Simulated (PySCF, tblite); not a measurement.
# C₅H₅O+: changes of charge

Aim: compute the changes of charge of C₅H₅O+ (`c1cc[o+]cc1`).

Computed with tblite 0.8.0 and PySCF 2.14.0 and routines of our own; the level stands in each step. Atoms count from 0.

### Step 1. The starting structure

11 atoms, charge 1, multiplicity 1; geometry from: start built from the parent or by distance geometry.

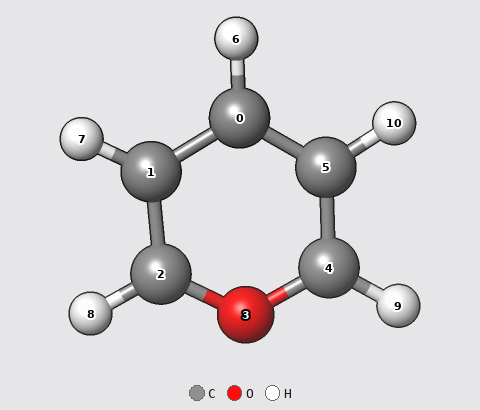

The starting geometry (carbon grey, oxygen red, hydrogen white).

### Step 2. Geometry optimisation with GFN2-xTB

What the job is given:

```
{"job": {"kind": "relax", "xc": "GFN2-xTB", "basis": "xTB"}, "charge": 1, "multiplicity": 1}
C     -0.371800     1.117100     0.058600
C     -1.298500     0.061100     0.021400
C     -0.751800    -1.246000    -0.028200
O      0.520100    -1.456100    -0.104800
C      1.408100    -0.507800    -0.057800
C      0.956100     0.799800    -0.003800
H     -0.738800     2.148800     0.110900
H     -2.339800     0.225300     0.091700
H     -1.504800    -2.040900    -0.044600
H      2.468100    -0.741700    -0.109300
H      1.664000     1.645900     0.013800
```

Launch:

```console
$ OMP_NUM_THREADS=1 python redox_run.py task.json out
```

One launch serves the whole session: the jobs run in the order shown.

The log of the run:

```text
step      E/eV     max force
  0    -458.04470    2.464
  1    -458.16272    1.252
  2    -458.20359    0.607
  3    -458.22911    0.499
  4    -458.25398    0.432
  5    -458.26624    0.247
  6    -458.27227    0.164
  7    -458.27520    0.142
  8    -458.27640    0.109
  9    -458.27678    0.043
 10    -458.27697    0.036
 11    -458.27710    0.035
 12    -458.27717    0.023
 13    -458.27721    0.016
 14    -458.27723    0.012
 15    -458.27724    0.009
```

Along the way:

| step | energy from step 0 (eV) | largest force (eV/Å) |
| --- | --- | --- |
| 0 | 0.0000 | 2.4644 |
| 1 | -0.1180 | 1.2521 |
| 2 | -0.1589 | 0.6071 |
| 3 | -0.1844 | 0.4991 |
| 4 | -0.2093 | 0.4319 |
| 5 | -0.2215 | 0.2471 |
| 6 | -0.2276 | 0.1642 |
| 7 | -0.2305 | 0.1421 |
| 8 | -0.2317 | 0.1089 |
| 9 | -0.2321 | 0.0430 |
| 10 | -0.2323 | 0.0359 |
| 11 | -0.2324 | 0.0354 |
| 12 | -0.2325 | 0.0233 |
| 13 | -0.2325 | 0.0158 |
| 14 | -0.2325 | 0.0116 |
| 15 | -0.2325 | 0.0089 |

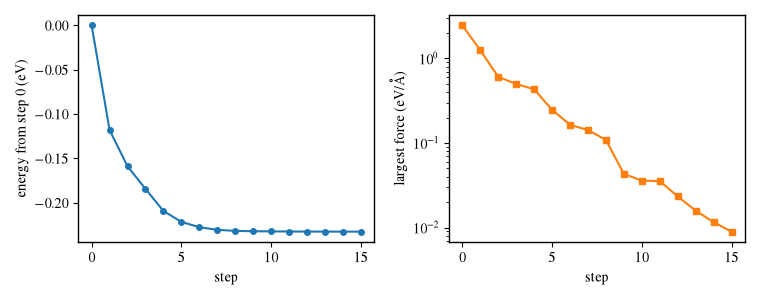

Energy and largest force along the relaxation.

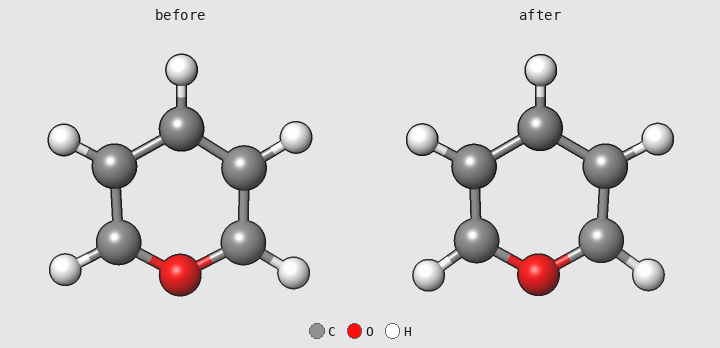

Before and after, at one scale.

Distances of close pairs at the start and the end, largest changes first:

```csv
bond,before (Å),after (Å),change (Å)
C1–C2,1.418,1.380,-0.038
C0–C5,1.367,1.395,+0.028
C5–H10,1.103,1.079,-0.025
C1–H7,1.057,1.079,+0.022
C2–O3,1.291,1.308,+0.016
C0–H6,1.096,1.081,-0.016
C2–H8,1.095,1.084,-0.011
C0–C1,1.405,1.395,-0.011
```

The end geometry stands in the next job.

### Step 3. Infrared spectrum with GFN2-xTB

What the job is given:

```
{"job": {"kind": "ir", "xc": "GFN2-xTB", "basis": "xTB"}, "charge": 1, "multiplicity": 1}
C     -0.386957     1.126757     0.055961
C     -1.291554     0.065139     0.039588
C     -0.785673    -1.216525    -0.034211
O      0.500243    -1.448971    -0.085446
C      1.370085    -0.472708    -0.068402
C      0.978968     0.848647     0.001383
H     -0.738101     2.147322     0.110515
H     -2.357134     0.229070     0.083362
H     -1.398523    -2.110487    -0.054603
H      2.403014    -0.798518    -0.113179
H      1.716481     1.635615     0.013106
```

The log of the run:

```text
mode    cm-1     km/mol
  1     339.1      0.76
  2     345.2      0.00
  3     566.8      2.04
  4     619.0      0.31
  5     674.7     41.93
  6     743.8     41.05
  7     882.8      0.01
  8     911.2      0.04
  9     932.1      0.01
 10     953.6      0.83
 11     968.8     26.61
 12    1045.2     23.10
 13    1071.4      2.00
 14    1071.8      1.83
 15    1144.6      0.63
 16    1165.9      1.15
 17    1228.7      0.85
 18    1247.7      2.90
 19    1379.4      0.41
 20    1397.9     58.49
 21    1503.7      0.28
 22    1547.8    104.60
 23    3060.1     37.40
 24    3062.1     38.38
 25    3090.8      7.79
 26    3111.0     30.76
 27    3115.4     17.22
ZPE 222.389  H(298)-E 236.798  G(298)-E 151.616 kJ/mol  S 285.70 J/(mol K)
```

Which atoms move in the most intense modes:

```
cm⁻¹  km/mol                               atoms
 675    41.9  O3 17 %, H9 14 %, H8 14 %, H6 11 %
 744    41.0          H10 20 %, H7 20 %, H6 13 %
 969    26.6  O3 30 %, C1 17 %, C5 17 %, C0 12 %
1398    58.5  C1 24 %, C5 24 %, C4 15 %, C2 15 %
1548   104.6  C1 24 %, C5 24 %, C4 20 %, C2 19 %
3060    37.4                    H8 55 %, H9 36 %
3062    38.4                    H9 55 %, H8 36 %
3111    30.8                             H7 82 %
```

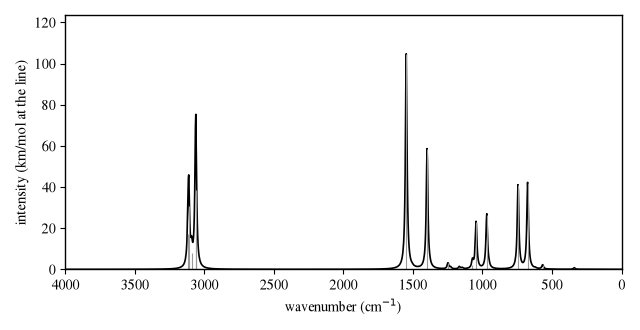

The infrared spectrum from these modes, unscaled. Lines are broadened to a width of 14 cm⁻¹ (Lorentzian).

### Step 4. Optimising the geometry at PBE0-D3(BJ)/def2-SVP

Settings changed since step 3:

```diff
@@ -1,2 +1,2 @@
-{"job": {"kind": "ir", "xc": "GFN2-xTB", "basis": "xTB"}, "charge": 1, "multiplicity": 1}
+{"job": {"xc": "PBE0", "basis": "def2-SVP", "d3": "d3bj", "grid": 1, "kind": "geom"}, "charge": 1, "multiplicity": 1}
 C     -0.386957     1.126757     0.055961
```

The log of the run:

```text
step   0  E = -267.97112190  max force = 0.015749
step   1  E = -267.97223513  max force = 0.003695
step   2  E = -267.97227069  max force = 0.000189
step   3  E = -267.97227040  max force = 0.000043
optimisation converged
```

It took 14 s on 1 thread of Arm Neoverse V1, shared host.

The steps of the relaxation:

| step | energy from step 0 (eV) | largest force component (eV/Å) |
| --- | --- | --- |
| 0 | 0.0000 | 0.8098 |
| 1 | -0.0303 | 0.1900 |
| 2 | -0.0313 | 0.0097 |
| 3 | -0.0313 | 0.0022 |

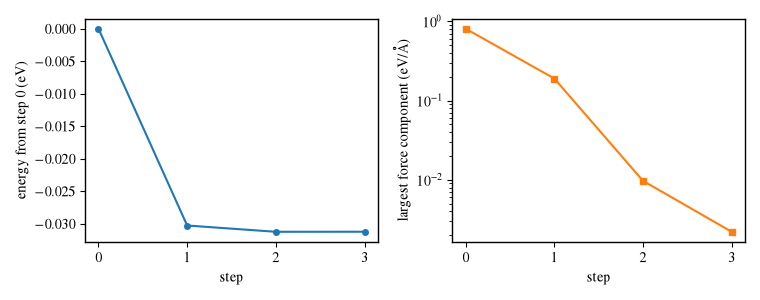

Energy and largest force along the relaxation.

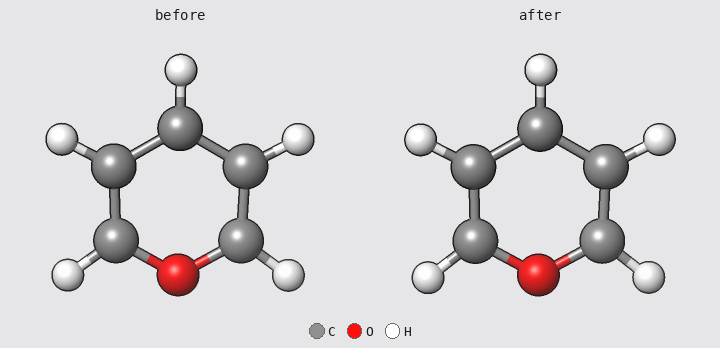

The geometry before (left) and after (right).

Close pairs (by a distance rule), those that changed most:

| bond | before (Å) | after (Å) | change (Å) |
| --- | --- | --- | --- |
| C5–H10 | 1.079 | 1.092 | +0.013 |
| C0–H6 | 1.081 | 1.094 | +0.013 |
| C1–H7 | 1.079 | 1.092 | +0.013 |
| C2–O3 | 1.308 | 1.319 | +0.011 |
| O3–C4 | 1.308 | 1.319 | +0.011 |
| C4–H9 | 1.084 | 1.092 | +0.008 |
| C2–H8 | 1.084 | 1.092 | +0.008 |
| C1–C2 | 1.380 | 1.375 | -0.005 |

The next job starts from the end point, and lists it.

```
                         at the end point                value
  point group (found at 0.08 Å tolerance)                  C2v
rotational constants (GHz, main isotopes)  5.952, 5.840, 2.948
```

### Step 5. Harmonic vibrations (C₅H₅O+): PBE0-D3(BJ)/def2-SVP

What the job is given:

```
{"job": {"xc": "PBE0", "basis": "def2-SVP", "d3": "d3bj", "grid": 2, "kind": "hessian"}, "charge": 1, "multiplicity": 1}
C     -0.388629     1.124747     0.043707
C     -1.299727     0.063299     0.035134
C     -0.801190    -1.217146    -0.021821
O      0.498730    -1.434354    -0.067560
C      1.384616    -0.457735    -0.061398
C      0.983393     0.856537    -0.006104
H     -0.746385     2.157157     0.089310
H     -2.379019     0.222295     0.072428
H     -1.386730    -2.139175    -0.035298
H      2.414821    -0.818303    -0.104146
H      1.732237     1.650710    -0.001606
```

The log of the run:

```text
coarse grid: 9616 points
cycle   1  E = -267.8941322982  dE =  1.346e+00  |g| = 3.798e-01  |ddm| = 3.638e+00
cycle   2  E = -267.8751940775  dE =  1.894e-02  |g| = 4.861e-01  |ddm| = 6.935e-01
cycle   3  E = -267.9273220081  dE = -5.213e-02  |g| = 5.491e-02  |ddm| = 3.990e-01
cycle   4  E = -267.9278468059  dE = -5.248e-04  |g| = 2.976e-02  |ddm| = 7.487e-02
cycle   5  E = -267.9280666801  dE = -2.199e-04  |g| = 1.059e-02  |ddm| = 3.461e-02
cycle   6  E = -267.9280892063  dE = -2.253e-05  |g| = 3.338e-03  |ddm| = 1.033e-02
cycle   7  E = -267.9280916864  dE = -2.480e-06  |g| = 6.963e-04  |ddm| = 3.191e-03
final grid: 94112 points
cycle   8  E = -267.9722492714  dE = -1.383e-05  |g| = 9.701e-03  |ddm| = 2.459e-02
cycle   9  E = -267.9722187593  dE =  3.051e-05  |g| = 1.587e-02  |ddm| = 1.746e-02
cycle  10  E = -267.9722678900  dE = -4.913e-05  |g| = 1.790e-03  |ddm| = 1.171e-02
cycle  11  E = -267.9722687239  dE = -8.340e-07  |g| = 3.193e-04  |ddm| = 1.905e-03
cycle  12  E = -267.9722687490  dE = -2.506e-08  |g| = 9.550e-05  |ddm| = 3.696e-04
cycle  13  E = -267.9722687516  dE = -2.567e-09  |g| = 9.571e-06  |ddm| = 1.039e-04
cycle  14  E = -267.9722687516  dE = -1.955e-11  |g| = 3.206e-06  |ddm| = 1.237e-05
converged SCF energy = -267.9722687516

mode    cm-1
  1     381.1
  2     381.6
  3     589.2
  4     668.2
  5     669.3
  6     789.4
  7     906.7
  8     989.3
  9     990.4
 10    1015.0
 11    1058.5
 12    1058.9
 13    1086.5
 14    1093.8
 15    1174.2
 16    1232.2
 17    1317.9
 18    1365.8
 19    1493.6
 20    1522.5
 21    1628.2
 22    1689.7
 23    3234.7
 24    3252.9
 25    3254.8
 26    3267.0
 27    3270.9
ZPE 235.559  H(298)-E 249.404  G(298)-E 165.073 kJ/mol  S 282.85 J/(mol K)
```

It took 2.4 min on 1 thread of Arm Neoverse V1, shared host; peak memory 1.6 GiB.

Zero-point energy 235.56 kJ/mol (xTB gave 222.39).

### Step 6. Single point (C₅H₅O+): PBE0-D3(BJ)/ma-def2-TZVP

Geometry: PBE0-D3(BJ)/def2-SVP.

Settings changed since step 5:

```diff
@@ -1,2 +1,2 @@
-{"job": {"xc": "PBE0", "basis": "def2-SVP", "d3": "d3bj", "grid": 2, "kind": "hessian"}, "charge": 1, "multiplicity": 1}
+{"job": {"kind": "sp", "xc": "PBE0", "basis": "ma-def2-TZVP", "d3": "d3bj", "grid": 2}, "charge": 1, "multiplicity": 1}
 C     -0.388629     1.124747     0.043707
```

The log of the run:

```text
coarse grid: 9616 points
cycle   1  E = -268.2444860577  dE =  1.385e+00  |g| = 3.977e-01  |ddm| = 2.730e+00
cycle   2  E = -268.2238952178  dE =  2.059e-02  |g| = 5.158e-01  |ddm| = 6.517e-01
cycle   3  E = -268.2774233496  dE = -5.353e-02  |g| = 5.611e-02  |ddm| = 2.961e-01
cycle   4  E = -268.2778875131  dE = -4.642e-04  |g| = 3.283e-02  |ddm| = 6.055e-02
cycle   5  E = -268.2781435297  dE = -2.560e-04  |g| = 1.068e-02  |ddm| = 2.630e-02
cycle   6  E = -268.2781646263  dE = -2.110e-05  |g| = 4.091e-03  |ddm| = 7.716e-03
cycle   7  E = -268.2781682426  dE = -3.616e-06  |g| = 5.473e-04  |ddm| = 2.758e-03
final grid: 94112 points
cycle   8  E = -268.2647714877  dE = -4.563e-05  |g| = 9.810e-03  |ddm| = 1.024e-01
cycle   9  E = -268.2647436554  dE =  2.783e-05  |g| = 1.571e-02  |ddm| = 1.352e-02
cycle  10  E = -268.2647884884  dE = -4.483e-05  |g| = 2.066e-03  |ddm| = 8.514e-03
cycle  11  E = -268.2647894871  dE = -9.986e-07  |g| = 4.133e-04  |ddm| = 1.578e-03
cycle  12  E = -268.2647895207  dE = -3.360e-08  |g| = 1.862e-04  |ddm| = 3.568e-04
cycle  13  E = -268.2647895299  dE = -9.257e-09  |g| = 2.460e-05  |ddm| = 1.453e-04
converged SCF energy = -268.2647895299
```

Wall time 9.8 s (1 thread of Arm Neoverse V1, shared host); peak memory 0.66 GiB.

### Step 7. Single point (C₅H₅O radical): PBE0-D3(BJ)/ma-def2-TZVP

Geometry: PBE0-D3(BJ)/def2-SVP, that of another charge or spin state.

Settings changed since step 6:

```diff
@@ -1,2 +1,2 @@
-{"job": {"kind": "sp", "xc": "PBE0", "basis": "ma-def2-TZVP", "d3": "d3bj", "grid": 2}, "charge": 1, "multiplicity": 1}
+{"job": {"kind": "sp", "xc": "PBE0", "basis": "ma-def2-TZVP", "d3": "d3bj", "grid": 2}, "charge": 0, "multiplicity": 2}
 C     -0.388629     1.124747     0.043707
```

The log of the run:

```text
final grid: 94112 points
cycle   1  E = -268.4442772172  dE =  5.904e-03  |g| = 2.871e-01  |ddm| = 5.734e-01
cycle   2  E = -268.4236109853  dE =  2.067e-02  |g| = 3.717e-01  |ddm| = 5.692e-01
cycle   3  E = -268.4831347843  dE = -5.952e-02  |g| = 5.617e-02  |ddm| = 2.759e-01
cycle   4  E = -268.4846086244  dE = -1.474e-03  |g| = 1.284e-02  |ddm| = 4.619e-02
cycle   5  E = -268.4847500303  dE = -1.414e-04  |g| = 7.158e-03  |ddm| = 1.723e-02
cycle   6  E = -268.4848151818  dE = -6.515e-05  |g| = 3.690e-03  |ddm| = 1.169e-02
cycle   7  E = -268.4848489700  dE = -3.379e-05  |g| = 1.485e-03  |ddm| = 1.101e-02
cycle   8  E = -268.4848542344  dE = -5.264e-06  |g| = 6.897e-04  |ddm| = 4.966e-03
cycle   9  E = -268.4848547463  dE = -5.119e-07  |g| = 2.841e-04  |ddm| = 1.155e-03
cycle  10  E = -268.4848548718  dE = -1.255e-07  |g| = 4.999e-05  |ddm| = 7.676e-04
cycle  11  E = -268.4848548775  dE = -5.687e-09  |g| = 1.537e-05  |ddm| = 1.700e-04
converged SCF energy = -268.4848548775
```

Wall time 20 s (1 thread of Arm Neoverse V1, shared host); peak memory 0.73 GiB.

### Step 8. Relaxing the molecule with GFN2-xTB

This step treats C5H5O radical, labelled `[CH]1C=COC=C1` (the label fixes atoms and charge, not where charge and spin sit).

What the job is given:

```
{"job": {"kind": "relax", "xc": "GFN2-xTB", "basis": "xTB"}, "charge": 0, "multiplicity": 2}
C     -0.372400     1.118600     0.038400
C     -1.310500     0.072000     0.012100
C     -0.783700    -1.224800    -0.018600
O      0.496200    -1.419700    -0.088200
C      1.381400    -0.461600    -0.050100
C      0.972400     0.854800    -0.014900
H     -0.746000     2.163000     0.078300
H     -2.367600     0.231300     0.077500
H     -1.377700    -2.146000    -0.036500
H      2.405500    -0.821000    -0.098800
H      1.725300     1.646700    -0.008500
```

The log of the run:

```text
step      E/eV     max force
  0    -468.75450    4.677
  1    -469.03977    2.932
  2    -469.14810    0.652
  3    -469.16063    0.365
  4    -469.16849    0.278
  5    -469.17872    0.238
  6    -469.18192    0.157
  7    -469.18433    0.094
  8    -469.18541    0.088
  9    -469.18599    0.073
 10    -469.18626    0.054
 11    -469.18644    0.032
 12    -469.18654    0.023
 13    -469.18658    0.015
 14    -469.18660    0.011
 15    -469.18662    0.011
 16    -469.18663    0.008
```

Step by step:

| step | energy from step 0 (eV) | largest force (eV/Å) |
| --- | --- | --- |
| 0 | 0.0000 | 4.6767 |
| 1 | -0.2853 | 2.9319 |
| 2 | -0.3936 | 0.6524 |
| 3 | -0.4061 | 0.3648 |
| 4 | -0.4140 | 0.2777 |
| 5 | -0.4242 | 0.2384 |
| 6 | -0.4274 | 0.1567 |
| 7 | -0.4298 | 0.0940 |
| 8 | -0.4309 | 0.0879 |
| 9 | -0.4315 | 0.0730 |
| 10 | -0.4318 | 0.0538 |
| 11 | -0.4319 | 0.0318 |
| 12 | -0.4320 | 0.0230 |
| 13 | -0.4321 | 0.0149 |
| 14 | -0.4321 | 0.0115 |
| 15 | -0.4321 | 0.0110 |
| 16 | -0.4321 | 0.0082 |

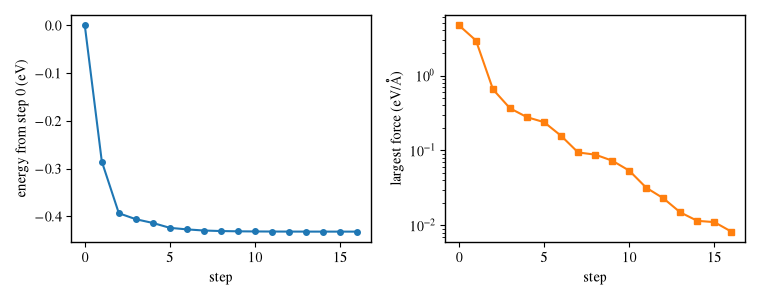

Energy and largest force along the relaxation.

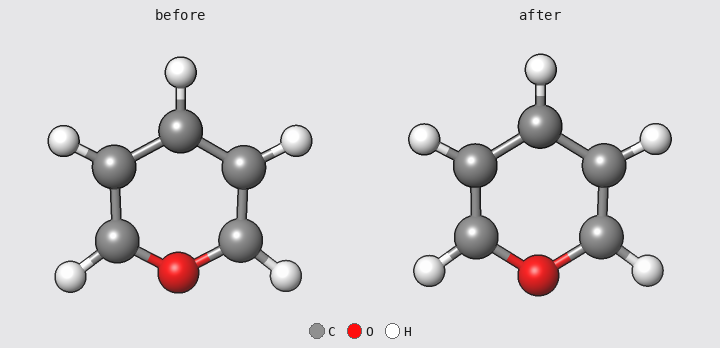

Before and after, at one scale.

Distances of close pairs at the start and the end, largest changes first:

| bond | before (Å) | after (Å) | change (Å) |
| --- | --- | --- | --- |
| C2–O3 | 1.297 | 1.374 | +0.077 |
| O3–C4 | 1.305 | 1.374 | +0.069 |
| C1–C2 | 1.400 | 1.353 | -0.047 |
| C0–C5 | 1.371 | 1.410 | +0.039 |
| C0–H6 | 1.110 | 1.074 | -0.036 |
| C4–C5 | 1.379 | 1.353 | -0.026 |
| C2–H8 | 1.096 | 1.077 | -0.019 |
| C5–H10 | 1.093 | 1.078 | -0.015 |

The end geometry stands in the next job.

### Step 9. Infrared spectrum with GFN2-xTB

What the job is given:

```
{"job": {"kind": "ir", "xc": "GFN2-xTB", "basis": "xTB"}, "charge": 0, "multiplicity": 2}
C     -0.395674     1.149087     0.035174
C     -1.285191     0.055065     0.029194
C     -0.810443    -1.210443    -0.026732
O      0.527805    -1.515910    -0.078971
C      1.389633    -0.446408    -0.064552
C      0.979605     0.841567    -0.011386
H     -0.747327     2.163300     0.076900
H     -2.350889     0.214074     0.069479
H     -1.419911    -2.098405    -0.034957
H      2.417532    -0.765847    -0.098930
H      1.717826     1.627293    -0.004499
```

The log of the run:

```text
mode    cm-1     km/mol
  1     223.3     13.36
  2     367.7      0.00
  3     527.0      2.13
  4     563.6      0.41
  5     604.8      0.97
  6     644.8     31.02
  7     728.9      2.02
  8     744.0      0.01
  9     872.6      0.08
 10     894.7      0.00
 11     937.4     58.23
 12     955.0      1.97
 13     970.9     25.39
 14    1051.1      2.24
 15    1109.2      7.73
 16    1174.8      0.63
 17    1184.1      0.31
 18    1260.8      0.01
 19    1325.0     49.88
 20    1354.1     34.71
 21    1505.2      8.76
 22    1633.3     23.20
 23    3100.4     11.45
 24    3101.4     17.34
 25    3116.1     12.80
 26    3117.3     32.77
 27    3140.3     25.34
ZPE 216.570  H(298)-E 232.059  G(298)-E 143.264 kJ/mol  S 297.82 J/(mol K)
```

The strongest bands and the atoms that carry them (share of the mass-weighted mode):

| cm⁻¹ | km/mol | atoms |
| --- | --- | --- |
| 645 | 31.0 | H6 63 % |
| 937 | 58.2 | O3 40 %, C1 16 %, C5 16 % |
| 971 | 25.4 | C4 33 %, C2 32 % |
| 1325 | 49.9 | C0 42 %, C5 14 %, C1 14 %, H6 11 % |
| 1354 | 34.7 | H8 13 %, H9 13 %, H7 13 %, H10 12 % |
| 1633 | 23.2 | C4 23 %, C2 23 %, C5 22 %, C1 22 % |
| 3117 | 32.8 | H9 72 %, H10 12 % |
| 3140 | 25.3 | H6 87 % |

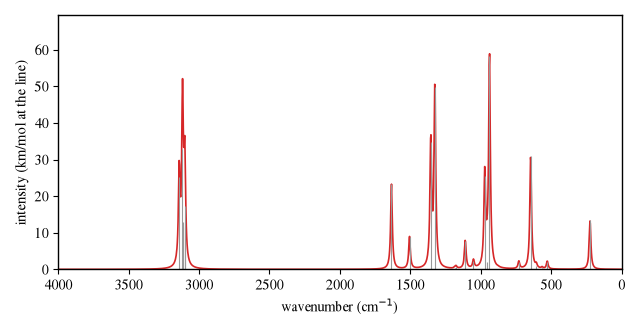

The infrared spectrum from these modes, unscaled. Lines are broadened to a width of 14 cm⁻¹ (Lorentzian).

### Step 10. Optimising the geometry at PBE0-D3(BJ)/def2-SVP

This step treats C5H5O radical, labelled `[CH]1C=COC=C1` (the label fixes atoms and charge, not where charge and spin sit).

Settings changed since step 9:

```diff
@@ -1,2 +1,2 @@
-{"job": {"kind": "ir", "xc": "GFN2-xTB", "basis": "xTB"}, "charge": 0, "multiplicity": 2}
+{"job": {"xc": "PBE0", "basis": "def2-SVP", "d3": "d3bj", "grid": 1, "kind": "geom"}, "charge": 0, "multiplicity": 2}
 C     -0.395674     1.149087     0.035174
```

The log of the run:

```text
step   0  E = -268.19664662  max force = 0.011831
step   1  E = -268.19779528  max force = 0.001953
step   2  E = -268.19780561  max force = 0.000159
optimisation converged
```

Run time: 17 s. Hardware: 1 thread of Arm Neoverse V1, shared host.

The steps of the relaxation:

```csv
step,energy from step 0 (eV),largest force component (eV/Å)
0,0.0000,0.6084
1,-0.0313,0.1004
2,-0.0315,0.0082
```

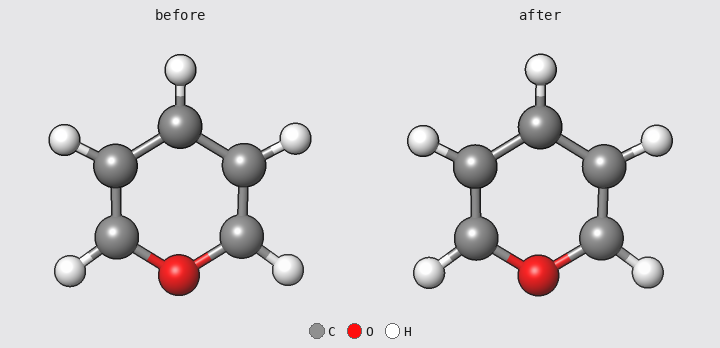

The geometry before (left) and after (right).

Close pairs (by a distance rule), those that changed most:

```csv
bond,before (Å),after (Å),change (Å)
C0–H6,1.074,1.089,+0.015
C5–H10,1.078,1.092,+0.014
C1–H7,1.078,1.092,+0.014
C4–H9,1.077,1.089,+0.013
C2–H8,1.077,1.089,+0.012
C2–O3,1.374,1.365,-0.009
O3–C4,1.374,1.365,-0.009
C4–C5,1.353,1.360,+0.008
```

The end geometry stands in the next job.

```
                         at the end point                value
  point group (found at 0.08 Å tolerance)                  C2v
rotational constants (GHz, main isotopes)  5.919, 5.606, 2.879
                        dipole moment (D)                 0.45
                                     ⟨S²⟩                0.786
```

(Part 1 of 4 ends here.)
